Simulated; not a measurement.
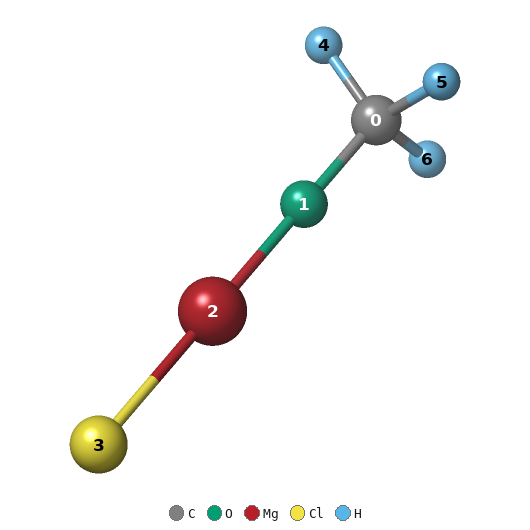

Starting geometry of the run. Atoms are numbered from 0, in the order of the input.

Input:

```yaml
crystal:
  periodic: [false, false, false]
  atoms:
    - {symbol: C, position_ang: [0.659146, 1.022647, 0.127955]}
    - {symbol: O, position_ang: [-0.073749, -0.134223, -0.024461]}
    - {symbol: Mg, position_ang: [-0.998381, -1.606303, -0.215055]}
    - {symbol: Cl, position_ang: [-2.149151, -3.437917, -0.452319]}
    - {symbol: H, position_ang: [0.813984, 1.533335, -0.832625]}
    - {symbol: H, position_ang: [0.157342, 1.734498, 0.797996]}
    - {symbol: H, position_ang: [1.652109, 0.820063, 0.552808]}
basis:
  gaussian: {orbitals: def2-SVP}
hamiltonian: {xc: {name: r2SCAN}}
md: {timestep: 1 fs, n_steps: 20, ensemble: nve, temperature: 1500, initial_velocities: maxwell_boltzmann, seed: 769}
```

It was started with:

```sh
dft run in.yaml --threads 4 --pin off --events-out ev --progress --plain --max-ram 10444MiB
```

Output (its end):

```
mean field -21090.87483660 eV, -775.0753543368 hartree, gradient 1.0e-5 eV, S^2 0.000000; 1 other end points of the search recorded, 0 dependent functions left out
the calculation of the forces begins
reference -21090.87485001 eV, -775.0753548295 hartree; 23, 23 occupied and 56, 56 virtual orbitals, 849 factors
md step    20: t =    20.00 fs  T =   468.1 K  F+E_penalty+E_count = -21090.87483660 eV  E_kin = 0.302545 eV  conserved = -21090.57229196 eV  (27 SCF iters)
Total energy: -21090.87485001 eV, -775.0753548295 hartree
Atom 0 at     0.757675     0.950477     0.121181 Å, force     3.610340    -5.711544    -1.069572 eV/Å
Atom 1 at    -0.191877    -0.075121     0.082007 Å, force     0.213194     1.534534     0.410606 eV/Å
Atom 2 at    -1.087611    -1.526084    -0.300297 Å, force    -0.225074    -0.397556     0.113917 eV/Å
Atom 3 at    -2.093186    -3.475386    -0.432066 Å, force    -0.067969    -0.038335    -0.079500 eV/Å
Atom 4 at     1.021359     1.230265    -0.882737 Å, force     0.007392     0.729708    -1.015405 eV/Å
Atom 5 at     0.607641     1.794403     0.698169 Å, force    -0.846961     1.918542     1.902580 eV/Å
Atom 6 at     1.878647     0.368602     0.436711 Å, force    -2.690921     1.964651    -0.262627 eV/Å
Dipole moment:     0.115564     0.370174    -0.168515 e Å
```

The run converged.

Cost: the run behind this (7 atoms in its input) took 14 s on 4 threads of Intel Xeon 6975P-C. The host was shared, so the time is rough. The program was a development build.
